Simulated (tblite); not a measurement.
Saddle-point search of C4H11GeNO

- system: C4H11GeNO, SMILES C[C@@H]([GeH3])N(C)C=O
- method: GFN2-xTB saddle search (eigenvector following) and harmonic vibrations, gas phase (tblite 0.8.0)

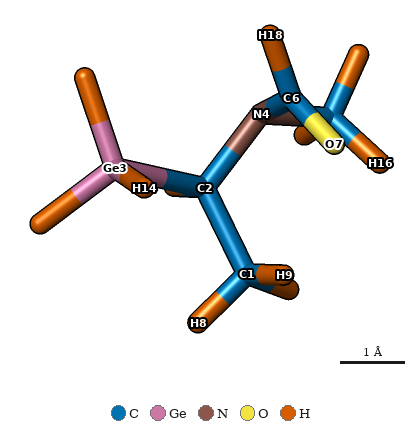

The starting structure (stick view, seen at a tilt; atoms are numbered from 1 in the order of the input). Sticks mark near contacts. Bond lengths as drawn: C–C 1.53 Å, C–Ge 1.99 Å, C–H 1.09 to 1.11 Å, C–N 1.42 to 1.46 Å, C–O 1.19 Å and Ge–H 1.49 to 1.50 Å.

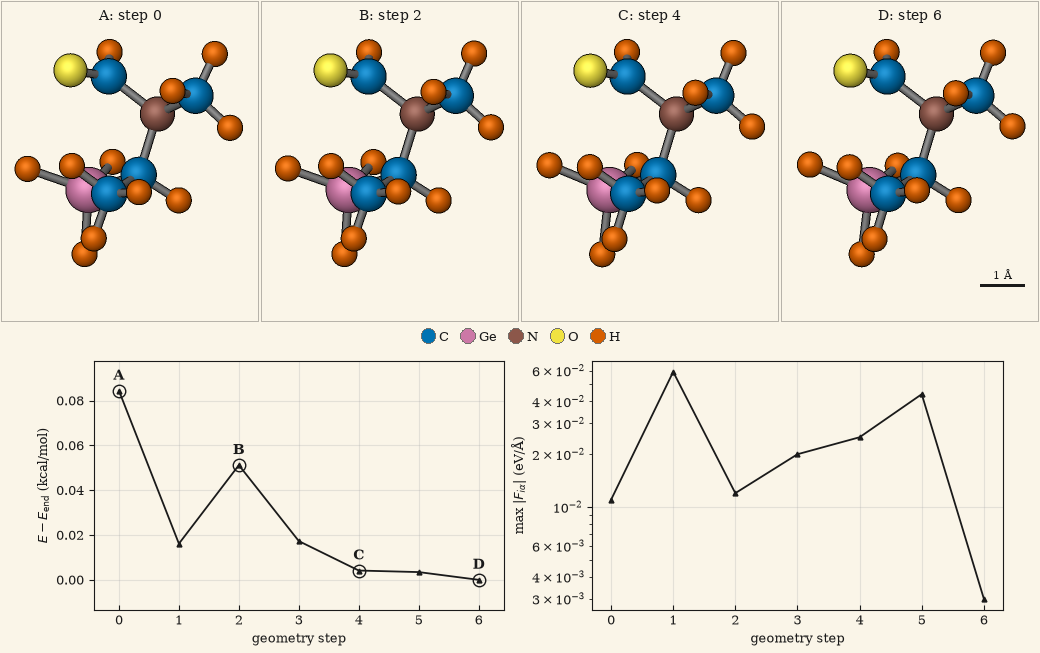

Frames of the saddle-point search (ball-and-stick view, seen at a tilt) above the curves, on which the letters mark them (steps are counted from 0).

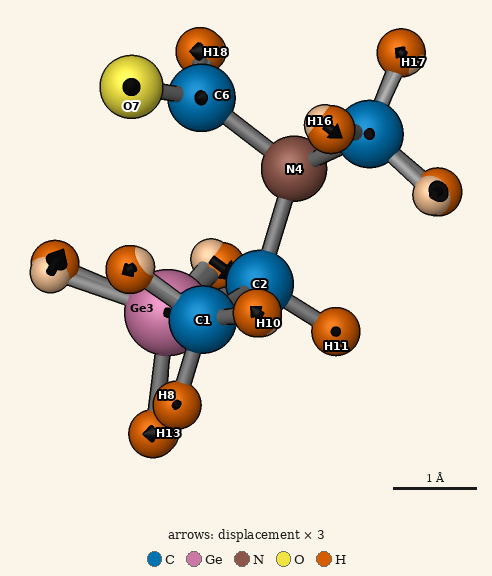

Start (faint) and end (solid) with the displacements as black arrows, magnified 3 times (ball-and-stick view, seen at a tilt). The two geometries are laid on each other by the best rigid fit. The energy falls by 0.08 kcal/mol in 6 geometry steps. The largest force component goes from 0.011 to 0.003 eV/Å. The largest moves after the best rigid fit, 0.15 Å, are those of H12 and H14. Largest moves by element: H 0.15 Å, O 0.08 Å, C 0.06 Å, Ge 0.03 Å, N 0.02 Å. (Atoms are counted from 1 in the order of the input.)

The input that produced these results follows, with the program's output.

## Input
```
{"job": {"xc": "GFN2-xTB", "basis": "xTB", "kind": "saddle"}, "charge": 0, "multiplicity": 1}
C      0.062511    -1.379462    -0.923742
C      0.233660    -0.584892     0.366936
Ge     2.109825     0.039361     0.599387
N     -0.635391     0.582580     0.532342
C     -2.059547     0.298153     0.408119
C     -0.244858     1.632022    -0.340057
O     -0.239523     1.598259    -1.532839
H      0.825893    -2.156448    -0.966988
H      0.183875    -0.730166    -1.788921
H     -0.915285    -1.855692    -0.976039
H     -0.004959    -1.237038     1.217324
H      2.223203     1.018338     1.721712
H      2.999732    -1.124018     0.912155
H      2.657378     0.674430    -0.637111
H     -2.293838    -0.562653     1.031956
H     -2.369173     0.094541    -0.623453
H     -2.614133     1.161687     0.776920
H      0.080633     2.530999     0.222301
```

The first line tells a small driver script what to run in tblite; the rest is the geometry in Å.

Run as:
```bash
OMP_NUM_THREADS=1 python <driver script> task.json out
```

## Log
```
step      E/eV     max force
  0    -627.17821   0.0131
  1    -627.18117   0.0711
  2    -627.17965   0.0122
  3    -627.18112   0.0230
  4    -627.18169   0.0296
  5    -627.18172   0.0589
  6    -627.18187   0.0044
lowest wavenumbers (cm-1): -319.8 64.7 131.2 137.2 188.9 202.3
```

## Trajectory as extended XYZ (Å, eV, eV/Å), 6 of the 7 frames kept, from step=0 to step=6
```
18
Properties=species:S:1:pos:R:3:forces:R:3 step=0 energy=-627.17821
C     0.0625   -1.3795   -0.9237    0.0000   0.0010  -0.0030
C     0.2337   -0.5849    0.3669    0.0000  -0.0010  -0.0020
Ge    2.1098    0.0394    0.5994   -0.0010   0.0010   0.0000
N    -0.6354    0.5826    0.5323    0.0000  -0.0010   0.0010
C    -2.0595    0.2982    0.4081   -0.0010   0.0000   0.0040
C    -0.2449    1.6320   -0.3401    0.0010  -0.0030  -0.0060
O    -0.2395    1.5983   -1.5328    0.0080  -0.0090   0.0010
H     0.8259   -2.1564   -0.9670   -0.0030  -0.0020   0.0000
H     0.1839   -0.7302   -1.7889    0.0060   0.0010  -0.0020
H    -0.9153   -1.8557   -0.9760   -0.0020   0.0060  -0.0060
H    -0.0050   -1.2370    1.2173    0.0010  -0.0020  -0.0020
H     2.2232    1.0183    1.7217   -0.0040  -0.0060   0.0050
H     2.9997   -1.1240    0.9122    0.0020   0.0010  -0.0030
H     2.6574    0.6744   -0.6371   -0.0010   0.0080   0.0030
H    -2.2938   -0.5627    1.0320   -0.0010   0.0070   0.0110
H    -2.3692    0.0945   -0.6235   -0.0010  -0.0080   0.0060
H    -2.6141    1.1617    0.7769    0.0010   0.0040  -0.0040
H     0.0806    2.5310    0.2223   -0.0040   0.0020  -0.0030
18
Properties=species:S:1:pos:R:3:forces:R:3 step=1 energy=-627.18117
C     0.0714   -1.3757   -0.9412   -0.0020  -0.0050  -0.0110
C     0.2344   -0.5890    0.3550   -0.0010   0.0010  -0.0010
Ge    2.1056    0.0377    0.6186    0.0180   0.0160  -0.0020
N    -0.6275    0.5837    0.5200   -0.0150  -0.0030  -0.0090
C    -2.0556    0.3044    0.4345   -0.0220  -0.0170   0.0030
C    -0.2505    1.6184   -0.3763   -0.0040  -0.0020  -0.0200
O    -0.2699    1.5678   -1.5685    0.0010   0.0000   0.0340
H     0.8148   -2.1730   -0.9683   -0.0130   0.0100  -0.0020
H     0.2286   -0.7288   -1.8032   -0.0020  -0.0140   0.0150
H    -0.9181   -1.8255   -1.0162    0.0200   0.0080  -0.0010
H    -0.0153   -1.2447    1.1994    0.0010   0.0020  -0.0020
H     2.1972    0.9608    1.7915    0.0000  -0.0210  -0.0210
H     3.0129   -1.1277    0.8734   -0.0060   0.0150  -0.0040
H     2.6493    0.7474   -0.5816   -0.0120  -0.0130   0.0300
H    -2.2864   -0.5170    1.1143    0.0170   0.0540  -0.0430
H    -2.3852    0.0424   -0.5795    0.0120   0.0150   0.0590
H    -2.5965    1.1947    0.7611    0.0130  -0.0370  -0.0170
H     0.0909    2.5239    0.1670   -0.0040  -0.0080  -0.0080
18
Properties=species:S:1:pos:R:3:forces:R:3 step=2 energy=-627.17965
C     0.0660   -1.3759   -0.9323    0.0000   0.0010   0.0010
C     0.2336   -0.5873    0.3625    0.0000  -0.0010  -0.0010
Ge    2.1078    0.0386    0.6054   -0.0060  -0.0040   0.0010
N    -0.6334    0.5814    0.5299    0.0030   0.0000   0.0020
C    -2.0587    0.2990    0.4185    0.0010   0.0030   0.0020
C    -0.2462    1.6265   -0.3491    0.0010  -0.0010   0.0000
O    -0.2511    1.5894   -1.5416    0.0020  -0.0040  -0.0080
H     0.8215   -2.1605   -0.9710    0.0010  -0.0030   0.0010
H     0.2017   -0.7255   -1.7945    0.0040   0.0020  -0.0030
H    -0.9161   -1.8416   -0.9952   -0.0040   0.0020  -0.0030
H    -0.0088   -1.2428    1.2090    0.0000  -0.0010  -0.0010
H     2.2122    1.0078    1.7362   -0.0020   0.0000   0.0120
H     3.0033   -1.1221    0.9102    0.0030  -0.0040  -0.0030
H     2.6558    0.6877   -0.6230    0.0020   0.0110  -0.0040
H    -2.2930   -0.5432    1.0669   -0.0020  -0.0020   0.0110
H    -2.3738    0.0686   -0.6055   -0.0030  -0.0060  -0.0040
H    -2.6086    1.1742    0.7656    0.0000   0.0060   0.0000
H     0.0879    2.5256    0.2080   -0.0010   0.0020  -0.0020
18
Properties=species:S:1:pos:R:3:forces:R:3 step=4 energy=-627.18169
C     0.0740   -1.3770   -0.9425    0.0010  -0.0020  -0.0030
C     0.2347   -0.5888    0.3529   -0.0010   0.0010   0.0000
Ge    2.1046    0.0374    0.6243    0.0190   0.0120  -0.0010
N    -0.6253    0.5857    0.5149   -0.0010   0.0040  -0.0050
C    -2.0540    0.3079    0.4398    0.0150   0.0040  -0.0060
C    -0.2530    1.6153   -0.3890   -0.0020  -0.0010  -0.0080
O    -0.2789    1.5582   -1.5806    0.0000  -0.0010   0.0160
H     0.8115   -2.1795   -0.9635   -0.0040   0.0040   0.0000
H     0.2405   -0.7340   -1.8050    0.0000  -0.0030   0.0040
H    -0.9177   -1.8198   -1.0224    0.0030   0.0010  -0.0010
H    -0.0184   -1.2431    1.1972    0.0000   0.0000   0.0000
H     2.1938    0.9360    1.8159    0.0010  -0.0170  -0.0200
H     3.0178   -1.1293    0.8523   -0.0090   0.0170  -0.0030
H     2.6429    0.7753   -0.5608   -0.0090  -0.0130   0.0250
H    -2.2804   -0.5086    1.1226   -0.0010  -0.0140   0.0140
H    -2.3905    0.0427   -0.5686   -0.0020  -0.0050  -0.0120
H    -2.5925    1.1978    0.7654   -0.0060   0.0160   0.0040
H     0.0909    2.5238    0.1472   -0.0030  -0.0040  -0.0030
18
Properties=species:S:1:pos:R:3:forces:R:3 step=5 energy=-627.18172
C     0.0775   -1.3754   -0.9480   -0.0010   0.0010   0.0010
C     0.2349   -0.5895    0.3494    0.0000  -0.0010   0.0010
Ge    2.1038    0.0351    0.6309    0.0030   0.0020  -0.0030
N    -0.6230    0.5866    0.5105   -0.0070  -0.0040  -0.0020
C    -2.0523    0.3100    0.4472   -0.0250  -0.0130   0.0070
C    -0.2567    1.6127   -0.3997   -0.0010  -0.0010  -0.0070
O    -0.2915    1.5520   -1.5908    0.0010   0.0000   0.0110
H     0.8114   -2.1809   -0.9659    0.0010  -0.0010   0.0000
H     0.2512   -0.7324   -1.8090    0.0000  -0.0010   0.0010
H    -0.9155   -1.8137   -1.0338    0.0010   0.0000   0.0010
H    -0.0226   -1.2449    1.1914    0.0010   0.0010  -0.0010
H     2.1901    0.9141    1.8354    0.0000  -0.0030  -0.0040
H     3.0206   -1.1307    0.8396   -0.0010   0.0030   0.0000
H     2.6399    0.7937   -0.5402   -0.0020  -0.0020   0.0040
H    -2.2778   -0.4902    1.1532    0.0100   0.0420  -0.0400
H    -2.3938    0.0197   -0.5546    0.0100   0.0150   0.0440
H    -2.5872    1.2110    0.7531    0.0110  -0.0360  -0.0120
H     0.0910    2.5228    0.1313    0.0000  -0.0010  -0.0020
18
Properties=species:S:1:pos:R:3:forces:R:3 step=6 energy=-627.18187
C     0.0756   -1.3769   -0.9443    0.0000   0.0000   0.0000
C     0.2348   -0.5890    0.3515    0.0000   0.0000   0.0000
Ge    2.1042    0.0364    0.6277    0.0010   0.0010   0.0000
N    -0.6240    0.5865    0.5123    0.0000   0.0000   0.0000
C    -2.0529    0.3095    0.4429   -0.0020  -0.0010   0.0000
C    -0.2548    1.6138   -0.3953    0.0000   0.0000  -0.0010
O    -0.2858    1.5543   -1.5864    0.0000   0.0000   0.0010
H     0.8107   -2.1814   -0.9628    0.0000   0.0000   0.0000
H     0.2464   -0.7348   -1.8065    0.0000   0.0000   0.0000
H    -0.9170   -1.8169   -1.0271    0.0000   0.0000   0.0000
H    -0.0205   -1.2433    1.1951    0.0000   0.0000   0.0000
H     2.1930    0.9186    1.8294    0.0000  -0.0010  -0.0010
H     3.0207   -1.1291    0.8386   -0.0010   0.0010   0.0000
H     2.6386    0.7911   -0.5463   -0.0010  -0.0010   0.0020
H    -2.2791   -0.4975    1.1382    0.0010   0.0030  -0.0030
H    -2.3914    0.0303   -0.5616    0.0010   0.0010   0.0030
H    -2.5899    1.2052    0.7568    0.0010  -0.0020  -0.0010
H     0.0914    2.5232    0.1378    0.0000   0.0000   0.0000
```

## Summary

```csv
quantity,value
outcome,converged
total energy,−627.1819 eV
point group,C1
hardware,"1 CPU thread, shared host"
wall time,3.9 s
peak memory,0.2 GiB
```

Hardware: one thread of Arm Neoverse V1. The machine was shared with other jobs.
